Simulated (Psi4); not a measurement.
# Run report: GeNH3, energy and gradient calculation (part 1 of 2)

- system: GeNH3, SMILES [NH2][GeH]
- method: wB97X-D/def2-TZVPP, RKS (Psi4 1.11)

The geometry comes from this level: PBE0-D4/def2-TZVP.

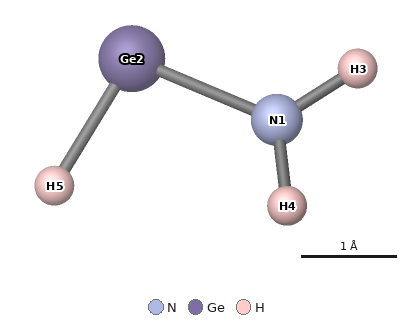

The input geometry (ball-and-stick view, seen at a tilt; atoms are numbered from 1 in the order of the input). Sticks mark near contacts. Bond lengths as drawn: Ge–H 1.60 Å, Ge–N 1.82 Å and H–N 1.01 Å.

**The input (calc.py)**
```python
import psi4

psi4.set_memory('1600 MB')
psi4.set_num_threads(1)
psi4.set_output_file('geh3n.out', False)

mol = psi4.geometry("""
0 1
N     -0.084100    -0.602200     0.097400
Ge     0.988800     0.853400     0.259800
H      0.180600    -1.502000     0.465300
H     -0.985000    -0.620100    -0.352500
H     -0.050300     1.797200    -0.511300
units angstrom
symmetry c1
""")

psi4.set_options({
    'basis': 'def2-TZVPP',
    'reference': 'rks',
    'scf_type': 'df',
    'basis_guess': True,
})

e = psi4.gradient("wb97x-d")
print('gradient / Eh bohr^-1')
print(e.np.round(6))
```

Launched with:
```bash
python calc.py
```

**What the program printed**
```
Psi4 1.11 release

gradient() will perform analytic gradient computation.

  //>>>>>>>>>>>>>>>>>>>>>>>>>>>>>>>>>>>//
  //    Guess SCF, def2-sv_p_ Basis    //
  //<<<<<<<<<<<<<<<<<<<<<<<<<<<<<<<<<<<//

   => Loading Basis Set <=

    Name: DEF2-SV_P_
    Role: ORBITAL
    Keyword: BASIS

         ---------------------------------------------------------
                           SCF Castup computation                     => WB97X-D: Empirical Dispersion <=

    Chai and Head-Gordon Dispersion Correction

        s6 =       1.000000

         ---------------------------------------------------------
                                   SCF
                              RKS Reference
                        1 Threads,   1525 MiB Core
         ---------------------------------------------------------

  ==> Geometry <==

    Molecular point group: c1
    Full point group: C1

    Geometry (in Angstrom), charge = 0, multiplicity = 1:

       Center              X                  Y                   Z               Mass
    ------------   -----------------  -----------------  -----------------  -----------------
         N           -0.865364320097    -1.199512780177    -0.124342794579    14.003074004430
         GE           0.207535679903     0.256087219823     0.038057205421    73.921177761000
         H           -0.600664320097    -2.099312780177     0.243557205421     1.007825032230
         H           -1.766264320097    -1.217412780177    -0.574242794579     1.007825032230
         H           -0.831564320097     1.199887219823    -0.733042794579     1.007825032230

  Running in c1 symmetry.

  Rotational constants: A =      4.26296  B =      0.35445  C =      0.32724 [cm^-1]
  Rotational constants: A = 127800.40338  B =  10626.19834  C =   9810.48752 [MHz]
  Nuclear repulsion =   98.834760907510145

  Charge       = 0
  Multiplicity = 1
  Electrons    = 42
  Nalpha       = 21
  Nbeta        = 21

  ==> Algorithm <==

  SCF Algorithm Type is DF.
  DIIS enabled.
  MOM disabled.
  Fractional occupation disabled.
  Guess Type is SAD.
  Energy threshold   = 1.00e-08
  Density threshold  = 1.00e-08
  Integral threshold = 1.00e-12

  ==> Primary Basis <==

  Basis Set: DEF2-SV_P_
    Blend: DEF2-SV_P_
    Number of shells: 24
    Number of basis functions: 52
    Number of Cartesian functions: 56
    Spherical Harmonics?: true
    Max angular momentum: 2

  ==> DFT Potential <==

   => LibXC <=

    Version 7.1.2

   => Composite Functional: WB97X-D <=

    wB97X-D Hyb-GGA Exchange-Correlation Functional

    Deriv               =              1
    GGA                 =           TRUE
    Meta                =          FALSE

    Exchange Hybrid     =           TRUE
    MP2 Hybrid          =          FALSE

   => Exchange-Correlation Functionals <=

    1.0000   wB97X-D range-separated functional

   => Exact (HF) Exchange <=

    0.7780            HF,LR [omega = 0.2000]
    0.2220               HF

   => LibXC Density Thresholds  <==

    XC_HYB_GGA_XC_WB97X_D:  1.00E-14

   => Molecular Quadrature <=

    Radial Scheme          =       TREUTLER
    Pruning Scheme         =           NONE
    Nuclear Scheme         =       TREUTLER

    Blocking Scheme        =         OCTREE
    BS radius alpha        =              1
    Pruning alpha          =              1
    Radial Points          =             75
    Spherical Points       =            302
    Total Points           =         108523
    Total Blocks           =            866
    Max Points             =            256
    Max Functions          =             52
    Weights Tolerance      =       1.00E-15

   => Loading Basis Set <=

    Name: (DEF2-SV_P_ AUX)
    Role: JKFIT
    Keyword: DF_BASIS_SCF

  ==> Integral Setup <==

  DFHelper Memory: AOs need 0.026 GiB; user supplied 0.982 GiB.
  SCF_SUBTYPE=INCORE selected. In-core MEM_DF algorithm will be used.
  Using in-core AOs.

  ==> MemDFJK: Density-Fitted J/K Matrices <==

    J tasked:                   Yes
    K tasked:                   Yes
    wK tasked:                  Yes
    Omega:                2.000E-01
    Memory [MiB]:              1005
    Algorithm:                 Core
    Schwarz Cutoff:           1E-12
    Mask sparsity (%):       0.3698
    Fitting Condition:        1E-10

   => Auxiliary Basis Set <=

  Basis Set: (DEF2-SV_P_ AUX)
    Blend: DEF2-UNIVERSAL-JKFIT
    Number of shells: 103
    Number of basis functions: 397
    Number of Cartesian functions: 524
    Spherical Harmonics?: true
    Max angular momentum: 5

  Cached 100.0% of DFT collocation blocks in 0.135 [GiB].

  Minimum eigenvalue in the overlap matrix is 2.0654759399E-02.
  Reciprocal condition number of the overlap matrix is 4.6124560470E-03.
    Using symmetric orthogonalization.

  ==> Pre-Iterations <==

  SCF Guess: Superposition of Atomic Densities via on-the-fly atomic UHF (no occupation information).

   -------------------------
    Irrep   Nso     Nmo
   -------------------------
     A         52      52
   -------------------------
    Total      52      52
   -------------------------

  ==> Iterations <==

                           Total Energy        Delta E     RMS |[F,P]|

   @DF-RKS iter SAD: -2129.40040326139797   -2.12940e+03   0.00000e+00
   @DF-RKS iter   1: -2132.00796521517532   -2.60756e+00   4.42070e-02 ADIIS/DIIS
   @DF-RKS iter   2: -2131.54534055803970    4.62625e-01   6.37544e-02 ADIIS/DIIS
   @DF-RKS iter   3: -2133.27542143633536   -1.73008e+00   1.45256e-03 ADIIS/DIIS
   @DF-RKS iter   4: -2133.27770522187893   -2.28379e-03   7.84007e-04 ADIIS/DIIS
   @DF-RKS iter   5: -2133.27836466742383   -6.59446e-04   2.81142e-04 ADIIS/DIIS
   @DF-RKS iter   6: -2133.27847339388563   -1.08726e-04   3.86229e-05 DIIS
   @DF-RKS iter   7: -2133.27847675152680   -3.35764e-06   8.24219e-06 DIIS
   @DF-RKS iter   8: -2133.27847697837069   -2.26844e-07   2.11300e-06 DIIS
   @DF-RKS iter   9: -2133.27847699576250   -1.73918e-08   4.60169e-07 DIIS
   @DF-RKS iter  10: -2133.27847699671884   -9.56334e-10   7.90194e-08 DIIS
   @DF-RKS iter  11: -2133.27847699675340   -3.45608e-11   1.92012e-08 DIIS
   @DF-RKS iter  12: -2133.27847699675021    3.18323e-12   2.81161e-09 DIIS
  Energy and wave function converged.

  ==> Post-Iterations <==

   Electrons on quadrature grid:
      Ntotal   =   42.0000108565 ; deviation = 1.086e-05

    Orbital Energies [Eh]
    ---------------------

    Doubly Occupied:

       1A   -398.935269     2A    -49.910027     3A    -44.422876
       4A    -44.420692     5A    -44.419553     6A    -14.435746
       7A     -6.313012     8A     -4.484145     9A     -4.477527
      10A     -4.473029    11A     -1.295346    12A     -1.292607
      13A     -1.288722    14A     -1.287348    15A     -1.283132
      16A     -0.934904    17A     -0.607082    18A     -0.584730
      19A     -0.427662    20A     -0.362732    21A     -0.304520

    Virtual:

      22A      0.010193    23A      0.097724    24A      0.163018
      25A      0.199862    26A      0.211464    27A      0.251007
      28A      0.414292    29A      0.438014    30A      0.458288
      31A      0.483442    32A      0.484642    33A      0.553252
      34A      0.593947    35A      0.692484    36A      0.728484
      37A      0.829186    38A      0.878251    39A      0.887854
      40A      0.994246    41A      1.049462    42A      1.151140
      43A      2.178397    44A      2.291418    45A      2.335652
      46A      2.465718    47A      2.501369    48A      2.512307
      49A      2.517324    50A      2.599043    51A      2.722254
      52A      2.856678

    Final Occupation by Irrep:
              A
    DOCC [    21 ]
    NA   [    21 ]
    NB   [    21 ]

  @DF-RKS Final Energy: -2133.27847699675021

   => Energetics <=

    Nuclear Repulsion Energy =             98.8347609075101445
    One-Electron Energy =               -3167.9442062249654555
    Two-Electron Energy =                1000.4554538870196438
    DFT Exchange-Correlation Energy =     -64.6238346050028696
    Empirical Dispersion Energy =          -0.0006509613117472
    VV10 Nonlocal Energy =                  0.0000000000000000
    Total Energy =                      -2133.2784769967502143

Computation Completed

  //>>>>>>>>>>>>>>>>>>>>>>>>>>>>>>>>>>>//
  //              WB97X-D              //
  //<<<<<<<<<<<<<<<<<<<<<<<<<<<<<<<<<<<//

   => Loading Basis Set <=

    Name: DEF2-TZVPP
    Role: ORBITAL
    Keyword: BASIS

   => WB97X-D: Empirical Dispersion <=

    Chai and Head-Gordon Dispersion Correction

        s6 =       1.000000

         ---------------------------------------------------------
                                   SCF
                              RKS Reference
                        1 Threads,   1525 MiB Core
         ---------------------------------------------------------

  ==> Geometry <==

    Molecular point group: c1
    Full point group: C1

    Geometry (in Angstrom), charge = 0, multiplicity = 1:

       Center              X                  Y                   Z               Mass
    ------------   -----------------  -----------------  -----------------  -----------------
         N           -0.865364320097    -1.199512780177    -0.124342794579    14.003074004430
         GE           0.207535679903     0.256087219823     0.038057205421    73.921177761000
         H           -0.600664320097    -2.099312780177     0.243557205421     1.007825032230
         H           -1.766264320097    -1.217412780177    -0.574242794579     1.007825032230
         H           -0.831564320097     1.199887219823    -0.733042794579     1.007825032230

  Running in c1 symmetry.

  Rotational constants: A =      4.26296  B =      0.35445  C =      0.32724 [cm^-1]
  Rotational constants: A = 127800.40338  B =  10626.19834  C =   9810.48752 [MHz]
  Nuclear repulsion =   98.834760907510145

  Charge       = 0
  Multiplicity = 1
  Electrons    = 42
  Nalpha       = 21
  Nbeta        = 21

  ==> Algorithm <==

  SCF Algorithm Type is DF.
  DIIS enabled.
  MOM disabled.
  Fractional occupation disabled.
  Guess Type is SAD.
  Energy threshold   = 1.00e-08
  Density threshold  = 1.00e-08
  Integral threshold = 1.00e-12

  ==> Primary Basis <==

  Basis Set: DEF2-TZVPP
    Blend: DEF2-TZVPP
    Number of shells: 45
    Number of basis functions: 121
    Number of Cartesian functions: 136
    Spherical Harmonics?: true
    Max angular momentum: 3

  ==> DFT Potential <==

   => LibXC <=

    Version 7.1.2

   => Composite Functional: WB97X-D <=

    wB97X-D Hyb-GGA Exchange-Correlation Functional

    Deriv               =              1
    GGA                 =           TRUE
    Meta                =          FALSE

    Exchange Hybrid     =           TRUE
    MP2 Hybrid          =          FALSE

   => Exchange-Correlation Functionals <=

    1.0000   wB97X-D range-separated functional

   => Exact (HF) Exchange <=

    0.7780            HF,LR [omega = 0.2000]
    0.2220               HF

   => LibXC Density Thresholds  <==

    XC_HYB_GGA_XC_WB97X_D:  1.00E-14

   => Molecular Quadrature <=

    Radial Scheme          =       TREUTLER
    Pruning Scheme         =           NONE
    Nuclear Scheme         =       TREUTLER
```

Timing: the Psi4 run behind this (5 atoms in its input) took 13 s (wall time) on one thread of AMD EPYC 7R43 (Zen 3). The host was shared with other jobs, which can slow a run.
